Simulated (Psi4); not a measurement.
**Single-point calculation, with input and output: SnH2OF**

SnH2OF, multiplicity 4, computed with B2PLYP/def2-TZVPD, UKS (Psi4 1.11).

The run did not end well. The geometry is that of the parent species in another charge or spin state. The geometry comes from this level: PBE0-D4/def2-TZVP.

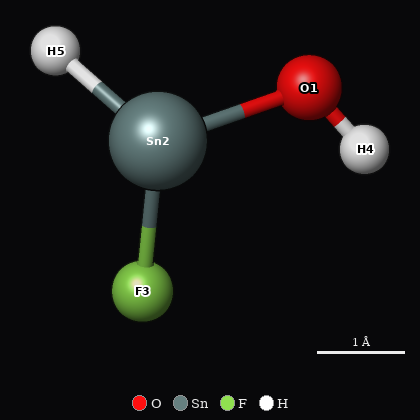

**Figure 1.** The input geometry (ball-and-stick view, seen on its broad side; atoms are numbered from 1 in the order of the input). Sticks mark near contacts.

Input (input.in)
```
memory 1.6 GB

molecule molecule1 {
  0 4
  O     -0.684100    -1.180600     0.020800
  Sn     0.295400     0.403600     0.636100
  F     -0.050500     1.682400    -0.773100
  H     -1.495200    -0.969000    -0.450900
  H      1.984200    -0.010100     0.525500
  symmetry c1
}

set {
  basis                def2-TZVPD
  reference            uks
  puream               true
  scf_type             cd
  dft_radial_points    99
  dft_spherical_points 590
  num_frozen_docc      6
  cholesky_tolerance   0.001
  maxiter              150
}

E = energy('b2plyp')
```

Hardware: 1 thread of Intel Xeon @ 2.50GHz (Skylake/Cascade Lake), 64 GiB of memory available, shared host.

Run as:
```bash
psi4 -n 1 input.in input.out
```

Output
```
Psi4 1.11 release

   => Loading Basis Set <=

    Name: DEF2-TZVPD
    Role: ORBITAL
    Keyword: BASIS

    !!!  WARNING: ECP capability is in beta. Please check occupations closely.  !!!

         ---------------------------------------------------------
                                   SCF
                              UKS Reference
                        1 Threads,   1525 MiB Core
         ---------------------------------------------------------

  ==> Geometry <==

    Molecular point group: c1
    Full point group: C1

    Geometry (in Angstrom), charge = 0, multiplicity = 4:

       Center              X                  Y                   Z               Mass
    ------------   -----------------  -----------------  -----------------  -----------------
         O           -0.837119038934    -1.566073415128    -0.374264310271    15.994914619570
         SN           0.142380961066     0.018126584872     0.241035689729   119.902201630000
         F           -0.203519038934     1.296926584872    -1.168164310271    18.998403162730
         H           -1.648219038934    -1.354473415128    -0.845964310271     1.007825032230
         H            1.831180961066    -0.395573415128     0.130435689729     1.007825032230

  Running in c1 symmetry.

  Rotational constants: A =      0.35771  B =      0.19820  C =      0.13263 [cm^-1]
  Rotational constants: A =  10723.85222  B =   5941.73909  C =   3976.01434 [MHz]
  Nuclear repulsion =  134.684409566784183

  Charge       = 0
  Multiplicity = 4
  Electrons    = 41
  Nalpha       = 22
  Nbeta        = 19

  ==> Algorithm <==

  SCF Algorithm Type is CD.
  DIIS enabled.
  MOM disabled.
  Fractional occupation disabled.
  Guess Type is SAD.
  Energy threshold   = 1.00e-06
  Density threshold  = 1.00e-06
  Integral threshold = 1.00e-12

  ==> Primary Basis <==

  Basis Set: DEF2-TZVPD
    Blend: DEF2-TZVPD
    Number of shells: 56
    Number of basis functions: 154
    Number of Cartesian functions: 176
    Spherical Harmonics?: true
    Max angular momentum: 3

  Core potential: DEF2-TZVPD
    Number of shells: 4
    Number of ECP primitives: 18
    Number of ECP core electrons: 28
    Max angular momentum: 3

  ==> DFT Potential <==

   => LibXC <=

    Version 7.1.2

   => Composite Functional: B2PLYP <=

    B2PLYP Double Hybrid Exchange-Correlation Functional

    Deriv               =              1
    GGA                 =           TRUE
    Meta                =          FALSE

    Exchange Hybrid     =           TRUE
    MP2 Hybrid          =           TRUE

   => Exchange Functionals <=

    0.4700     XC_GGA_X_B88

   => Exact (HF) Exchange <=

    0.5300               HF

   => Correlation Functionals <=

    0.7300     XC_GGA_C_LYP

   => MP2 Correlation <=

    0.2700       MP2

   => LibXC Density Thresholds  <==

    XC_GGA_C_LYP:  1.00E-14
    XC_GGA_X_B88:  1.00E-15

   => Molecular Quadrature <=

    Radial Scheme          =       TREUTLER
    Pruning Scheme         =           NONE
    Nuclear Scheme         =       TREUTLER

    Blocking Scheme        =         OCTREE
    BS radius alpha        =              1
    Pruning alpha          =              1
    Radial Points          =             99
    Spherical Points       =            590
    Total Points           =         282431
    Total Blocks           =           2107
    Max Points             =            256
    Max Functions          =            151
    Weights Tolerance      =       1.00E-15

  ==> Integral Setup <==

RuntimeError:
Fatal Error: Cholesky: Memory constraints exceeded. Fire your theorist.

Printing out the relevant lines from the Psithon --> Python processed input file:
    core.set_global_option("DFT_RADIAL_POINTS", 99)
    core.set_global_option("DFT_SPHERICAL_POINTS", 590)
    core.set_global_option("NUM_FROZEN_DOCC", 6)
    core.set_global_option("CHOLESKY_TOLERANCE", 0.001)
    core.set_global_option("MAXITER", 150)
--> E = energy('b2plyp')

!----------------------------------------------------------------------------------!
!                                                                                  !
! Fatal Error: Cholesky: Memory constraints exceeded. Fire your theorist.          !
!                                                                                  !
!----------------------------------------------------------------------------------!

    Psi4 run time: 0:00:10.32
```

What the run reported

| quantity | value |
| --- | --- |
| outcome | ended with an error |
| wall time | 12 s |
| peak memory | 0.26 GiB |

What went wrong

The run ended with an error: “Fatal Error: Cholesky: Memory constraints exceeded. Fire your theorist.”
